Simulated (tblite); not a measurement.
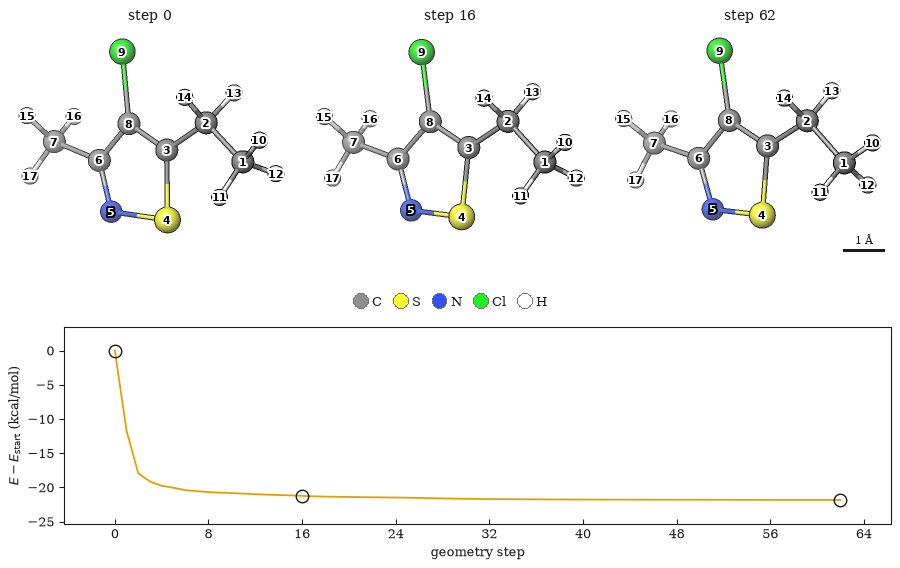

Frames of a relaxation of C$_{6}$H$_{8}$ClNS, marked on the history of the run. The picture is a ball-and-stick view, seen from a free direction.

Method: GFN2-xTB geometry optimisation, gas phase in tblite. 

> Describe the path.

The largest move after the best rigid fit is that of H10, 0.38 Å. Largest moves by element: H 0.38 Å, S 0.22 Å, C 0.12 Å, Cl 0.07 Å, N 0.07 Å. Among the contacts that change: S4–N5 1.852 → 1.632 Å, C6–C8 1.357 → 1.419 Å, C8–Cl9 1.767 → 1.720 Å, C2–H13 1.139 → 1.095 Å. Among the angles between lasting bonds that change: S4–C3–C8 116.8° → 107.4°, C3–S4–N5 85.3° → 94.5°, C2–C3–S4 118.2° → 124.1°. Over 62 geometry steps the energy falls by 21.8 kcal/mol. From step 0 to 16: S4 moves most (0.22 Å), energy −21.2 kcal/mol. From step 16 to 62: H12 moves most (0.29 Å), energy −0.60 kcal/mol.

```json
{"step": "0", "E − E(0), kcal/mol": "0.00"}
{"step": "1", "E − E(0), kcal/mol": "-11.69"}
{"step": "2", "E − E(0), kcal/mol": "-17.92"}
{"step": "3", "E − E(0), kcal/mol": "-19.13"}
{"step": "4", "E − E(0), kcal/mol": "-19.75"}
{"step": "5", "E − E(0), kcal/mol": "-20.04"}
{"step": "6", "E − E(0), kcal/mol": "-20.39"}
{"step": "7", "E − E(0), kcal/mol": "-20.54"}
{"step": "8", "E − E(0), kcal/mol": "-20.68"}
{"step": "9", "E − E(0), kcal/mol": "-20.76"}
{"step": "10", "E − E(0), kcal/mol": "-20.83"}
{"step": "13", "E − E(0), kcal/mol": "-21.05"}
{"step": "15", "E − E(0), kcal/mol": "-21.16"}
{"step": "18", "E − E(0), kcal/mol": "-21.35"}
{"step": "21", "E − E(0), kcal/mol": "-21.42"}
{"step": "24", "E − E(0), kcal/mol": "-21.48"}
{"step": "26", "E − E(0), kcal/mol": "-21.53"}
{"step": "29", "E − E(0), kcal/mol": "-21.63"}
{"step": "32", "E − E(0), kcal/mol": "-21.70"}
{"step": "35", "E − E(0), kcal/mol": "-21.73"}
{"step": "37", "E − E(0), kcal/mol": "-21.75"}
{"step": "40", "E − E(0), kcal/mol": "-21.77"}
{"step": "43", "E − E(0), kcal/mol": "-21.78"}
{"step": "46", "E − E(0), kcal/mol": "-21.79"}
{"step": "48", "E − E(0), kcal/mol": "-21.80"}
{"step": "51", "E − E(0), kcal/mol": "-21.81"}
{"step": "54", "E − E(0), kcal/mol": "-21.81"}
{"step": "57", "E − E(0), kcal/mol": "-21.82"}
{"step": "59", "E − E(0), kcal/mol": "-21.83"}
{"step": "62", "E − E(0), kcal/mol": "-21.83"}
```

Run time: the GFN2-xTB geometry optimisation behind this (17 atoms in its input) needed 0.55 s of wall time on one thread of Arm Neoverse V1, with a peak memory of 0.18 GiB. The host was shared with other jobs.
